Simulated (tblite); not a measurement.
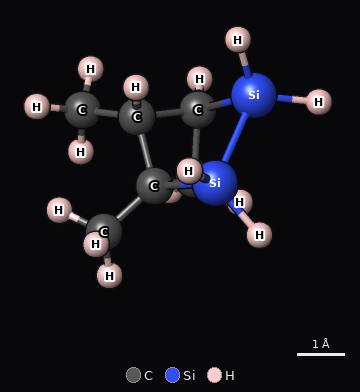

This is the input geometry for a relaxation of C6H14Si2. A ball-and-stick model, seen at a tilt.

The calculation used GFN2-xTB geometry optimisation, gas phase in tblite 0.8.0.

```xyz
22

C     1.6636   -0.8203   -1.1101
C     0.4909    0.0875   -0.8019
C     0.9244    1.0821    0.2792
C     0.4258    0.0560    1.2404
C    -0.4889   -0.5330    0.2096
C    -0.7488   -1.9622    0.1380
Si   -1.9492    0.6575    0.2635
Si   -0.4523    2.3574    0.0855
H     1.8257   -1.4871   -0.2499
H     2.5582   -0.2067   -1.2323
H     1.4799   -1.4499   -2.0009
H     0.0098    0.5812   -1.6561
H     1.9199    1.4248    0.3081
H    -0.0491    0.4908    2.1307
H     1.2627   -0.6091    1.5616
H    -1.7399   -2.1338   -0.3322
H     0.0028   -2.4373   -0.5419
H    -0.6937   -2.5329    1.0819
H    -2.6115    0.6645    1.5622
H    -2.8106    0.5599   -0.8786
H    -0.4777    2.9459   -1.2402
H    -0.5524    3.2842    1.1825
```

Q: Predict the outcome.

A: The largest move after the best rigid fit is that of H17, 0.86 Å. Largest moves by element: H 0.86 Å, Si 0.17 Å, C 0.15 Å. Near-neighbour distances that change, for instance: C5–C6 1.454 → 1.514 Å, Si7–Si8 2.272 → 2.326 Å, C3–C4 1.492 → 1.537 Å, C4–C5 1.499 → 1.540 Å. Bond angles that change, for instance: C1–C2–H12 116.8° → 107.6°, Si7–Si8–H21 111.3° → 119.7°, H21–Si8–H22 115.7° → 107.8°. Among other motions, torsion angles change about C5–C6 by about 40°, C1–C2 by about 20°. The energy falls by 19.5 kcal/mol in 86 geometry steps. Cost: 1.5 s on 1 thread of Arm Neoverse N1 (shared host).

Final geometry:

```xyz
22

C     1.6484   -0.8297   -1.2596
C     0.5052    0.0780   -0.8317
C     0.8890    1.1126    0.2467
C     0.4566    0.0791    1.2984
C    -0.4744   -0.5032    0.2186
C    -0.7501   -1.9917    0.2344
Si   -1.9919    0.6798    0.1823
Si   -0.4808    2.4472    0.2223
H     2.1712   -1.2479   -0.4033
H     2.3670   -0.2623   -1.8500
H     1.2777   -1.6499   -1.8723
H     0.0410    0.4787   -1.7418
H     1.9285    1.4382    0.2661
H     0.0042    0.4466    2.2223
H     1.2589   -0.6096    1.5654
H    -1.2840   -2.2894   -0.6668
H     0.1701   -2.5720    0.2940
H    -1.3671   -2.2482    1.0947
H    -2.8509    0.4210    1.3438
H    -2.7918    0.4340   -1.0238
H    -0.3411    3.3107   -0.9556
H    -0.3961    3.2975    1.4149
```

The end point in the same view:

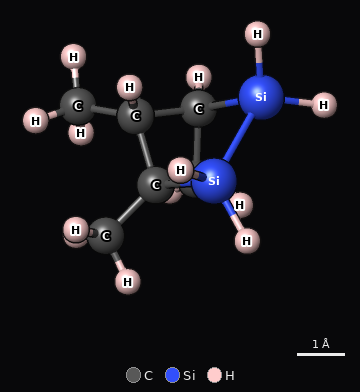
